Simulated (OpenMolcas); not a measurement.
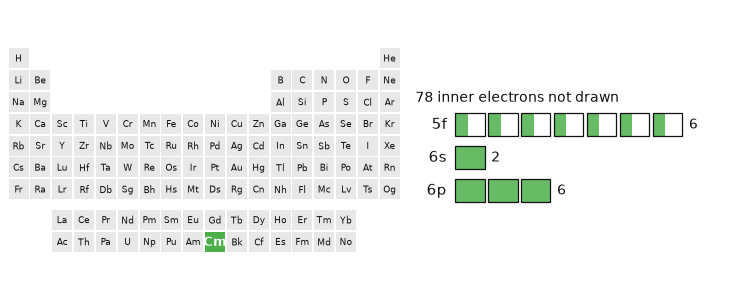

*Left, the place of curium in the periodic table; right, the outer shells of the leading configuration of the lowest level: a box for each of the 2l + 1 orbitals, shaded by the share of the shell that is filled, with the electron count at the right.*

**Multiconfigurational calculation: Cm⁴⁺ complex (part 1 of 2)**

- system: Cm⁴⁺ with 6 ligands (F; trigonal prism, 2.11 Å), neutralised by 6 outer point charges of +0.33 e, whose field is part of the energies.
- method: state-averaged CASSCF, active space 6 electrons in the shell 5f, basis ANO-RCC-VDZP on the metal and ANO-RCC-VDZP on the ligands, DKH2 scalar Hamiltonian, spin-orbit coupling by RASSI with atomic mean-field integrals (OpenMolcas)

The program's output (extracts):
```
--- SEWARD ---
Basis set label: CM.ANO-RCC...8S7P5D3F1G.

      Electronic valence basis set:
      ------------------
      Associated Effective Charge  96.000000 au
      Associated Actual Charge     96.000000 au
      Nuclear Model: Point charge

      Shell  nPrim  nBasis  Cartesian Spherical Contaminant
         s      26       8        X
         p      23       7        X
         d      17       5                 X
         f      13       3                 X
         g       5       1                 X
                  Relativistic Douglas-Kroll-Hess integrals:
                    - DKH order of Hamiltonian: 2
                    - DKH order of Properties : 0
                  Atomic mean-field integrals
--- RASSCF ---
Wave function specifications:
      -----------------------------

      Number of closed shell electrons         146
      Number of electrons in active shells       6
      Max number of holes in RAS1 space          0
      Max nr of electrons in RAS3 space          0
      Number of inactive orbitals               73
      Number of active orbitals                  7
      Number of secondary orbitals              88
      Spin quantum number                      3.0
      State symmetry                             1
Orbital specifications:
      -----------------------

      Symmetry species                           1
                                                 a
      Frozen orbitals                            0
      Inactive orbitals                         73
      Active orbitals                            7
      RAS1 orbitals                              0
      RAS2 orbitals                              7
      RAS3 orbitals                              0
      Secondary orbitals                        88
      Deleted orbitals                           0
      Number of basis functions                168
      Number of CSFs                             7
      Number of root(s) required                 7
      Iter CI   SX   CI       RASSCF       Energy    max ROT     max BLB   max BLB  Level Ln srch  Step   QN
          iter iter root      energy       change     param      element    value   shift minimum  type update
 Nr of preliminary CI iterations:   1
      Total energies have been shifted. Add               -31000.00 au
        1   1    9    0  -788.19226072    0.00E+00  -5.24E-02   40 102 1  3.40E-01*  1.23   0.00    SX    NO
        2   1   10    0  -789.14506305   -9.53E-01*  2.30E-02   40 102 1  1.02E-01*  0.80   0.00    SX    NO
        3   1   10    0  -789.30490334   -1.60E-01* -1.23E-02   60 142 1  5.02E-02*  0.67   0.00    SX    NO
        4   1    9    0  -789.33529370   -3.04E-02*  7.69E-03   48  94 1  2.00E-02*  0.64   0.00    SX    NO
        5   1    9    0  -789.34243637   -7.14E-03*  6.56E-03   48  94 1  1.07E-02*  0.62   1.92    LS   YES
        6   1    9    0  -789.34458597   -2.15E-03*  2.63E-03   41 103 1 -5.36E-03*  0.61   1.08    QN   YES
        7   1    8    0  -789.34488153   -2.96E-04* -1.76E-03   70 160 1 -2.09E-03*  0.61   1.52    QN   YES
        8   1    8    0  -789.34496497   -8.34E-05* -4.28E-04   37 108 1  1.24E-03*  0.61   1.08    QN   YES
        9   1    7    0  -789.34497182   -6.85E-06*  2.39E-04   43 105 1  4.84E-04*  0.61   1.30    QN   YES
       10   1    6    0  -789.34497356   -1.74E-06* -5.72E-05   41 103 1  8.83E-05   0.61   1.13    QN   YES
       11   1    6    0  -789.34497373   -1.71E-07* -2.72E-05   37 108 1 -6.15E-05   0.61   1.29    QN   YES
       12   1    5    0  -789.34497376   -2.98E-08* -8.46E-06   43 105 1 -2.29E-05   0.61   1.25    QN   YES
       13   1    5    0  -789.34497376   -4.09E-09   3.20E-06   43 105 1 -8.12E-06   0.61   1.32    QN   YES
      Convergence after 13 iterations
       14   1    5    0  -789.34497376   -5.89E-10   3.20E-06   35 106 1  2.66E-06   0.61   1.32    QN   YES
      Natural orbitals and occupation numbers for root  1
      sym 1:   1.000000   0.000000   1.000000   1.000000   1.000000   1.000000   1.000000
      Natural orbitals and occupation numbers for root  2
      sym 1:   1.000000   1.000000   0.000000   1.000000   1.000000   1.000000   1.000000
      Natural orbitals and occupation numbers for root  3
      sym 1:   1.000000   1.000000   1.000000   1.000000   1.000000  -0.000000   1.000000
::    RASSCF root number  1 Total energy: -31789.35148097
::    RASSCF root number  2 Total energy: -31789.35148097
::    RASSCF root number  3 Total energy: -31789.34850447
::    RASSCF root number  4 Total energy: -31789.34850447
::    RASSCF root number  5 Total energy: -31789.34611155
::    RASSCF root number  6 Total energy: -31789.33438332
::    RASSCF root number  7 Total energy: -31789.33435057
--- RASSCF ---
Wave function specifications:
      -----------------------------

      Number of closed shell electrons         146
      Number of electrons in active shells       6
      Max number of holes in RAS1 space          0
      Max nr of electrons in RAS3 space          0
      Number of inactive orbitals               73
      Number of active orbitals                  7
      Number of secondary orbitals              88
      Spin quantum number                      2.0
      State symmetry                             1
Orbital specifications:
      -----------------------

      Symmetry species                           1
                                                 a
      Frozen orbitals                            0
      Inactive orbitals                         73
      Active orbitals                            7
      RAS1 orbitals                              0
      RAS2 orbitals                              7
      RAS3 orbitals                              0
      Secondary orbitals                        88
      Deleted orbitals                           0
      Number of basis functions                168
      Number of CSFs                           140
      Number of root(s) required               140
      Iter CI   SX   CI       RASSCF       Energy    max ROT     max BLB   max BLB  Level Ln srch  Step   QN
          iter iter root      energy       change     param      element    value   shift minimum  type update
 Nr of preliminary CI iterations:   1
        1   1    0    0-31789.17374876    0.00E+00   0.00E+00   74  95 1 -1.28E-02*  0.00   0.00    SX    NO
      Natural orbitals and occupation numbers for root  1
      sym 1:   0.954457   0.830250   0.689742   1.048402   0.689742   0.830250   0.957156
      Natural orbitals and occupation numbers for root  2
      sym 1:   0.801457   0.820069   0.906912   0.980158   0.899339   0.735650   0.856415
      Natural orbitals and occupation numbers for root  3
      sym 1:   0.801458   0.735651   0.906896   0.980158   0.899360   0.820068   0.856409
::    RASSCF root number  1 Total energy: -31789.25968700
::    RASSCF root number  2 Total energy: -31789.25750564
::    RASSCF root number  3 Total energy: -31789.25750564
::    RASSCF root number  4 Total energy: -31789.25694922
::    RASSCF root number  5 Total energy: -31789.25694922
::    RASSCF root number  6 Total energy: -31789.25253785
::    RASSCF root number  7 Total energy: -31789.25253785
::    RASSCF root number  8 Total energy: -31789.25007835
::    RASSCF root number  9 Total energy: -31789.24926069
::    RASSCF root number 10 Total energy: -31789.24926069
::    RASSCF root number 11 Total energy: -31789.24837745
::    RASSCF root number 12 Total energy: -31789.24837745
::    RASSCF root number 13 Total energy: -31789.24806518
::    RASSCF root number 14 Total energy: -31789.24806518
::    RASSCF root number 15 Total energy: -31789.24799931
::    RASSCF root number 16 Total energy: -31789.24762120
::    RASSCF root number 17 Total energy: -31789.24497662
::    RASSCF root number 18 Total energy: -31789.24495861
::    RASSCF root number 19 Total energy: -31789.24420994
::    RASSCF root number 20 Total energy: -31789.24420994
::    RASSCF root number 21 Total energy: -31789.24340111
::    RASSCF root number 22 Total energy: -31789.24340111
::    RASSCF root number 23 Total energy: -31789.24263946
::    RASSCF root number 24 Total energy: -31789.24263946
::    RASSCF root number 25 Total energy: -31789.24260416
::    RASSCF root number 26 Total energy: -31789.24256151
::    RASSCF root number 27 Total energy: -31789.24249622
::    RASSCF root number 28 Total energy: -31789.24249622
::    RASSCF root number 29 Total energy: -31789.24240199
::    RASSCF root number 30 Total energy: -31789.23776875
--- RASSCF ---
Wave function specifications:
      -----------------------------

      Number of closed shell electrons         146
      Number of electrons in active shells       6
      Max number of holes in RAS1 space          0
      Max nr of electrons in RAS3 space          0
      Number of inactive orbitals               73
      Number of active orbitals                  7
      Number of secondary orbitals              88
      Spin quantum number                      1.0
      State symmetry                             1
Orbital specifications:
      -----------------------

      Symmetry species                           1
                                                 a
      Frozen orbitals                            0
      Inactive orbitals                         73
      Active orbitals                            7
      RAS1 orbitals                              0
      RAS2 orbitals                              7
      RAS3 orbitals                              0
      Secondary orbitals                        88
      Deleted orbitals                           0
      Number of basis functions                168
      Number of CSFs                           588
      Number of root(s) required               162
      Iter CI   SX   CI       RASSCF       Energy    max ROT     max BLB   max BLB  Level Ln srch  Step   QN
          iter iter root      energy       change     param      element    value   shift minimum  type update
 Nr of preliminary CI iterations:   1
        1   1    0    0-31789.16615258    0.00E+00   0.00E+00   45  85 1 -1.99E-02*  0.00   0.00    SX    NO
      Natural orbitals and occupation numbers for root  1
      sym 1:   0.974485   0.676149   0.563892   1.520426   0.563893   0.676149   1.025007
      Natural orbitals and occupation numbers for root  2
      sym 1:   0.977081   0.676144   0.563889   1.520437   0.563890   0.676144   1.022416
      Natural orbitals and occupation numbers for root  3
      sym 1:   0.990316   0.999603   0.500017   1.000668   0.500018   0.999717   1.009662
::    RASSCF root number  1 Total energy: -31789.18791285
::    RASSCF root number  2 Total energy: -31789.18791251
::    RASSCF root number  3 Total energy: -31789.18697248
::    RASSCF root number  4 Total energy: -31789.18697248
::    RASSCF root number  5 Total energy: -31789.18569992
::    RASSCF root number  6 Total energy: -31789.18569992
::    RASSCF root number  7 Total energy: -31789.18563484
::    RASSCF root number  8 Total energy: -31789.18562532
::    RASSCF root number  9 Total energy: -31789.18562532
::    RASSCF root number 10 Total energy: -31789.18511162
::    RASSCF root number 11 Total energy: -31789.18508955
::    RASSCF root number 12 Total energy: -31789.18489866
::    RASSCF root number 13 Total energy: -31789.18489866
::    RASSCF root number 14 Total energy: -31789.18410602
::    RASSCF root number 15 Total energy: -31789.18410602
::    RASSCF root number 16 Total energy: -31789.18383044
::    RASSCF root number 17 Total energy: -31789.18383044
::    RASSCF root number 18 Total energy: -31789.18193250
::    RASSCF root number 19 Total energy: -31789.18193250
::    RASSCF root number 20 Total energy: -31789.18163274
::    RASSCF root number 21 Total energy: -31789.18163274
::    RASSCF root number 22 Total energy: -31789.18137994
::    RASSCF root number 23 Total energy: -31789.18133839
::    RASSCF root number 24 Total energy: -31789.18133839
::    RASSCF root number 25 Total energy: -31789.18061016
::    RASSCF root number 26 Total energy: -31789.18043855
::    RASSCF root number 27 Total energy: -31789.18018123
::    RASSCF root number 28 Total energy: -31789.18018123
::    RASSCF root number 29 Total energy: -31789.18003959
::    RASSCF root number 30 Total energy: -31789.17995593
--- RASSCF ---
Wave function specifications:
      -----------------------------

      Number of closed shell electrons         146
      Number of electrons in active shells       6
      Max number of holes in RAS1 space          0
      Max nr of electrons in RAS3 space          0
      Number of inactive orbitals               73
      Number of active orbitals                  7
      Number of secondary orbitals              88
      Spin quantum number                      0.0
      State symmetry                             1
Orbital specifications:
      -----------------------

      Symmetry species                           1
                                                 a
      Frozen orbitals                            0
      Inactive orbitals                         73
      Active orbitals                            7
      RAS1 orbitals                              0
      RAS2 orbitals                              7
      RAS3 orbitals                              0
      Secondary orbitals                        88
      Deleted orbitals                           0
      Number of basis functions                168
      Number of CSFs                           490
      Number of root(s) required               162
      Iter CI   SX   CI       RASSCF       Energy    max ROT     max BLB   max BLB  Level Ln srch  Step   QN
          iter iter root      energy       change     param      element    value   shift minimum  type update
 Nr of preliminary CI iterations:   1
        1   1    0    0-31789.12473754    0.00E+00   0.00E+00   74  95 1 -2.04E-02*  0.00   0.00    SX    NO
      Natural orbitals and occupation numbers for root  1
      sym 1:   0.985469   0.988665   0.112407   1.797936   0.112414   0.988665   1.014443
      Natural orbitals and occupation numbers for root  2
      sym 1:   0.985469   0.988665   0.112414   1.797936   0.112407   0.988665   1.014443
      Natural orbitals and occupation numbers for root  3
      sym 1:   0.991949   0.999814   0.500342   0.999716   0.500342   0.999799   1.008038
::    RASSCF root number  1 Total energy: -31789.15766288
::    RASSCF root number  2 Total energy: -31789.15766288
::    RASSCF root number  3 Total energy: -31789.15549687
::    RASSCF root number  4 Total energy: -31789.15549687
::    RASSCF root number  5 Total energy: -31789.15475093
::    RASSCF root number  6 Total energy: -31789.15475074
::    RASSCF root number  7 Total energy: -31789.15214195
::    RASSCF root number  8 Total energy: -31789.15172248
::    RASSCF root number  9 Total energy: -31789.15172248
::    RASSCF root number 10 Total energy: -31789.15077895
::    RASSCF root number 11 Total energy: -31789.15077890
::    RASSCF root number 12 Total energy: -31789.14991609
::    RASSCF root number 13 Total energy: -31789.14991609
::    RASSCF root number 14 Total energy: -31789.14936028
::    RASSCF root number 15 Total energy: -31789.14934365
::    RASSCF root number 16 Total energy: -31789.14865909
::    RASSCF root number 17 Total energy: -31789.14843249
::    RASSCF root number 18 Total energy: -31789.14843249
::    RASSCF root number 19 Total energy: -31789.14838651
::    RASSCF root number 20 Total energy: -31789.14838651
::    RASSCF root number 21 Total energy: -31789.14758760
::    RASSCF root number 22 Total energy: -31789.14758760
::    RASSCF root number 23 Total energy: -31789.14755485
::    RASSCF root number 24 Total energy: -31789.14755485
::    RASSCF root number 25 Total energy: -31789.14748828
::    RASSCF root number 26 Total energy: -31789.14748828
::    RASSCF root number 27 Total energy: -31789.14706525
::    RASSCF root number 28 Total energy: -31789.14697027
::    RASSCF root number 29 Total energy: -31789.14618414
::    RASSCF root number 30 Total energy: -31789.14564985
```

(Continued in part 2.) Outcome of the run: converged.

Timing: the OpenMolcas run behind this (7 atoms in its input) took 4.2 min on one thread of Arm Neoverse V1. The command was `OMP_NUM_THREADS=1 MOLCAS_MEM=2457 MOLCAS_PROJECT=a pymolcas a.inp > a.log`. The host was shared, so the time is rough.
